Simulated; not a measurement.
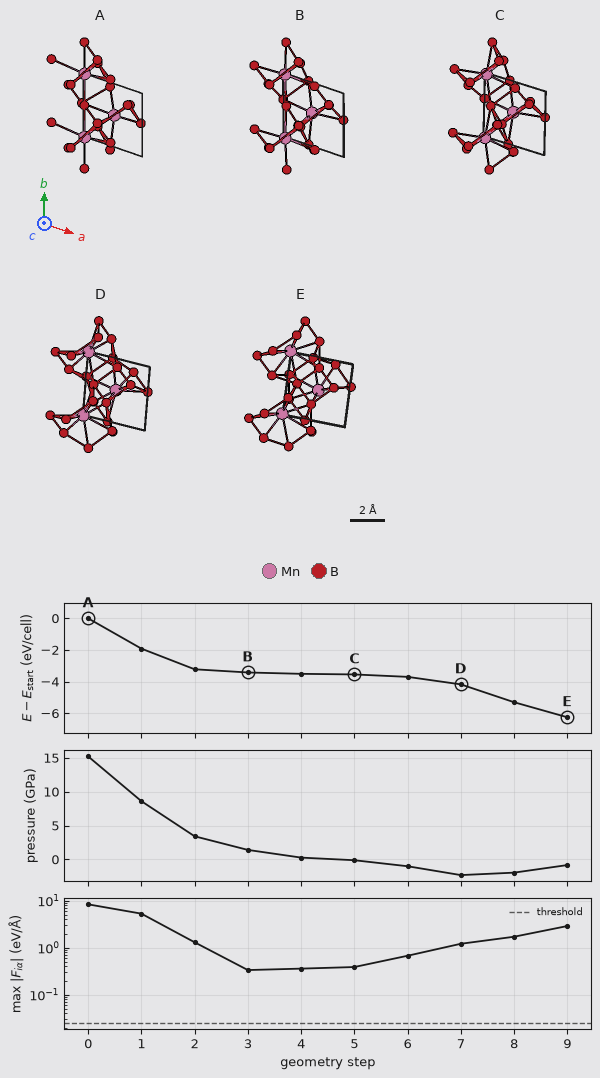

Frames of a relaxation of a crystal of MnB₄ (a generated structure, set up in P1) (coarse preliminary run), marked on the history of the run. Style: ball-and-stick. Shown: the cell of the calculation, reduced to other axes, along the c axis. Lengths and directions refer to the drawn axes.

Level of theory: DFT PBE, scalar-relativistic, plane waves, PAW. Settings: plane-wave cutoff 420 eV; k-point mesh 6 × 6 × 4; occupations gaussian; smearing width 0.2 eV; no spin polarisation; cell and atoms relaxed; force threshold 0.025 eV/Å; at most 60 steps.

### What happens along the run?

The run was cut off at its time limit before the relaxation converged, so the last structure is only a point on the way. The largest move relative to the cell is that of a B atom, 0.85 Å roughly along −b. Largest moves by element: B 0.85 Å, Mn 0.12 Å. The drawn cell changes as follows: a 3.789 → 3.828 Å (+1.0 %), b 3.832 → 3.830 Å (−0.1 %), c 6.365 → 5.620 Å (−11.7 %), α 90.0° → 88.6°, β 90.6° → 91.9°, γ 109.0° → 93.7°; the volume changes by −6.0 %. Some distances before and after: B–B 2.207 → 3.545 Å, B–B 2.248 → 3.576 Å, B–B 2.259 → 3.507 Å, B–B 2.173 → 3.029 Å. New bonds form, among them: B–B (2.23 → 1.66 Å). Among the angles between lasting bonds that change: Mn–B–Mn 177.0° → 136.1°, Mn–B–B 120.8° → 82.8°, Mn–B–Mn 179.1° → 141.5°. The space group stays P1 (No. 1). Over 9 geometry steps the energy falls by 6.250 eV per cell of the calculation. Largest force component: 8.3 eV/Å at the start, 2.9 eV/Å at the end. Pressure: 15.23 GPa at the start and −0.83 GPa at the end. From step 0 to 3: a B atom moves most (0.46 Å), volume +0.9 %, energy −3.420 eV per cell of the calculation. From step 3 to 5: a B atom moves most (0.25 Å), volume +1.0 %, energy −0.125 eV per cell of the calculation. From step 5 to 7: a B atom moves most (0.38 Å), volume −1.0 %, energy −0.628 eV per cell of the calculation. From step 7 to 9: a B atom moves most (0.36 Å), volume −6.9 %, energy −2.078 eV per cell of the calculation.

| step | E − E(0), meV/atom | largest force component, eV/Å | pressure, GPa | volume, Å³/atom |
| --- | --- | --- | --- | --- |
| 0 | 0.00 | 8.3420 | 15.23 | 8.737 |
| 1 | -191.30 | 5.2843 | 8.61 | 8.717 |
| 2 | -321.88 | 1.3022 | 3.43 | 8.732 |
| 3 | -342.04 | 0.3342 | 1.41 | 8.816 |
| 4 | -350.66 | 0.3586 | 0.28 | 8.886 |
| 5 | -354.49 | 0.3875 | -0.11 | 8.905 |
| 6 | -369.73 | 0.6732 | -1.00 | 8.903 |
| 7 | -417.27 | 1.2100 | -2.31 | 8.819 |
| 8 | -529.99 | 1.7073 | -1.95 | 8.518 |
| 9 | -625.02 | 2.8834 | -0.83 | 8.214 |

Limits of the set-up: an element that often carries a moment was run without spin polarisation.

Time and hardware: a run of the PBE cell relaxation behind this (10 atoms in its input) was stopped at its time limit after 6.7 min of wall time on one thread of Arm Neoverse V2, with a peak memory of 0.45 GiB. Command: `dft run input.yaml --threads 1 --pin off --max-ram 2560MiB --backend cpu --events-out ev --progress --plain --runs-dir out`. The host was shared, and the program was a development build.
